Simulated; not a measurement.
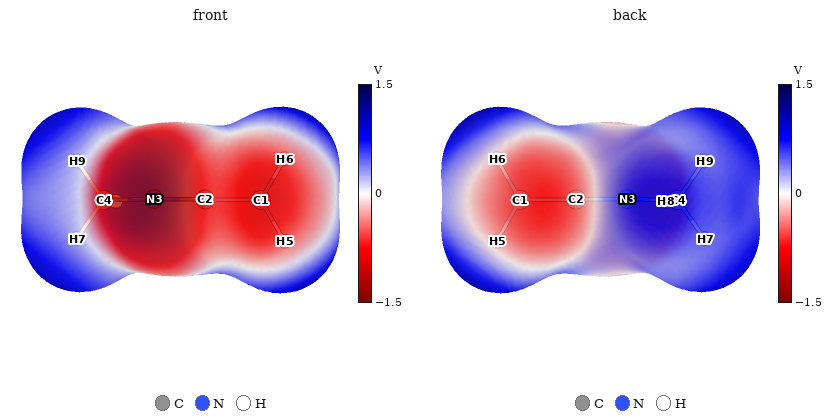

C$_{3}$H$_{5}$N (SMILES C=C=NC). The molecular electrostatic potential painted on the density surface at 0.002 e/bohr³, seen from the front and from behind; the colour scale runs from red (negative) to blue (positive).

Geometry: PBE0-D4/def2-TZVP.

Theory: RKS PBE0-D4/def2-TZVPP.

The calculation's input:

```
crystal:
  periodic: [false, false, false]
  atoms:
    - {symbol: C, position_ang: [-0.050636, 1.682804, -1.036961]}
    - {symbol: C, position_ang: [0.303333, 0.717512, -0.228180]}
    - {symbol: N, position_ang: [0.697480, -0.132496, 0.538729]}
    - {symbol: C, position_ang: [0.003337, -1.375151, 0.800394]}
    - {symbol: H, position_ang: [0.275470, 1.678036, -2.068189]}
    - {symbol: H, position_ang: [-0.666640, 2.496757, -0.679545]}
    - {symbol: H, position_ang: [0.670663, -2.205493, 0.562636]}
    - {symbol: H, position_ang: [-0.922980, -1.476361, 0.227031]}
    - {symbol: H, position_ang: [-0.221524, -1.432009, 1.866984]}
basis:
  gaussian: {orbitals: def2-TZVPP}
hamiltonian: {xc: pbe0, dispersion: d4}
output: {orbitals: {seedname: orbitals}}
```

Launched as:

```sh
dft run in.yaml --threads 2 --pin off --events-out ev --progress --plain --max-ram 4352MiB
```

Q: Which sites attract a positive test charge, and which a negative one?

A: A positive charge is drawn to the negative regions and a negative charge to the positive ones. The most negative region (about −1.4 V, or −32 kcal/mol for a unit charge) lies over N3, the most positive (about +1.0 V, or +23 kcal/mol for a unit charge) over H5 and H6. N3 is a likely acceptor of a hydrogen bond.

The PBE0-D4/def2-TZVPP single point behind this (9 atoms in its input) took 2 s (wall time) on 2 threads of Arm Neoverse V2. The host was shared, and the program was a development build.
